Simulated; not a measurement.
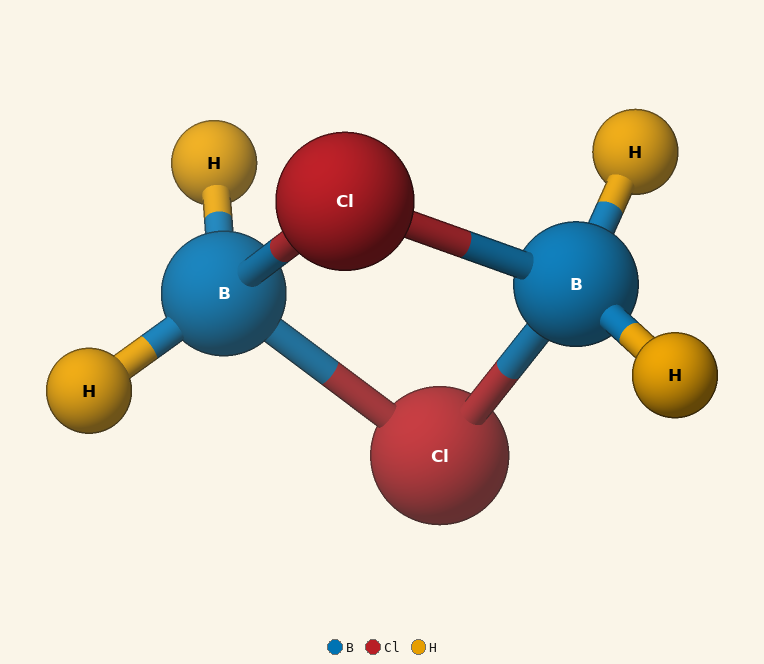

The structure as it stands in the input.

Input file:

```yaml
crystal:
  periodic: [false, false, false]
  atoms:
    - {symbol: B, position_ang: [-0.343922, 1.148471, -0.434609]}
    - {symbol: Cl, position_ang: [-1.340158, -0.179115, 0.591692]}
    - {symbol: B, position_ang: [0.349858, -1.143472, 0.442970]}
    - {symbol: Cl, position_ang: [0.979138, -0.123763, -1.097304]}
    - {symbol: H, position_ang: [-1.009691, 1.543605, -1.335921]}
    - {symbol: H, position_ang: [0.195217, 1.882500, 0.329727]}
    - {symbol: H, position_ang: [1.025005, -0.858736, 1.379337]}
    - {symbol: H, position_ang: [0.144553, -2.269488, 0.124099]}
basis:
  gaussian: {orbitals: def2-SVP}
hamiltonian: {xc: {name: BLYP}, dispersion: d3bjatm}
md: {timestep: 0.5 fs, n_steps: 30, ensemble: nvt_langevin, temperature: 300, initial_velocities: maxwell_boltzmann, friction: 0.01, seed: 41}
```

It was started with:

```sh
dft run in.yaml --threads 2 --pin off --events-out ev --progress --plain --max-ram 22528MiB --backend cpu
```

Output (its end):

```
mean field -26453.35654889 eV, -972.1429224425 hartree, gradient 8.4e-6 eV, S^2 0.000000; 1 other end points of the search recorded, 0 dependent functions left out
the calculation of the forces begins
reference -26453.35685723 eV, -972.1429337740 hartree; 24, 24 occupied and 60, 60 virtual orbitals, 930 factors
md step    30: t =    15.00 fs  T =   196.8 K  F+E_penalty+E_count = -26453.79460568 eV  E_kin = 0.203474 eV  (26 SCF iters)
Total energy: -26453.79491403 eV, -972.1590320644 hartree
Atom 0 at    -0.263870     1.213022    -0.436176 Å, force    -1.128604     0.204451    -0.783506 eV/Å
Atom 1 at    -1.335573    -0.173652     0.565777 Å, force    -0.351755     0.184285     0.556685 eV/Å
Atom 2 at     0.379317    -1.157512     0.552286 Å, force    -0.303068    -0.439020    -0.184059 eV/Å
Atom 3 at     0.942947    -0.129672    -1.085349 Å, force     1.040446    -0.342077    -0.241016 eV/Å
Atom 4 at    -0.959384     1.542882    -1.403303 Å, force     0.347115     0.089855     0.589979 eV/Å
Atom 5 at     0.201364     2.004672     0.340138 Å, force     0.170033    -0.091418     0.055487 eV/Å
Atom 6 at     1.085704    -0.811554     1.475136 Å, force    -0.123489    -0.080486    -0.144028 eV/Å
Atom 7 at     0.116526    -2.320118     0.249894 Å, force     0.349321     0.474409     0.150458 eV/Å
Dipole moment:     0.020909    -0.047725    -0.035241 e Å
```

The run converged.

Time and hardware: the calculation behind this (8 atoms in its input) took 38 s of wall time on 2 threads of AMD EPYC 7R13. The host was shared, and the program was a development build.
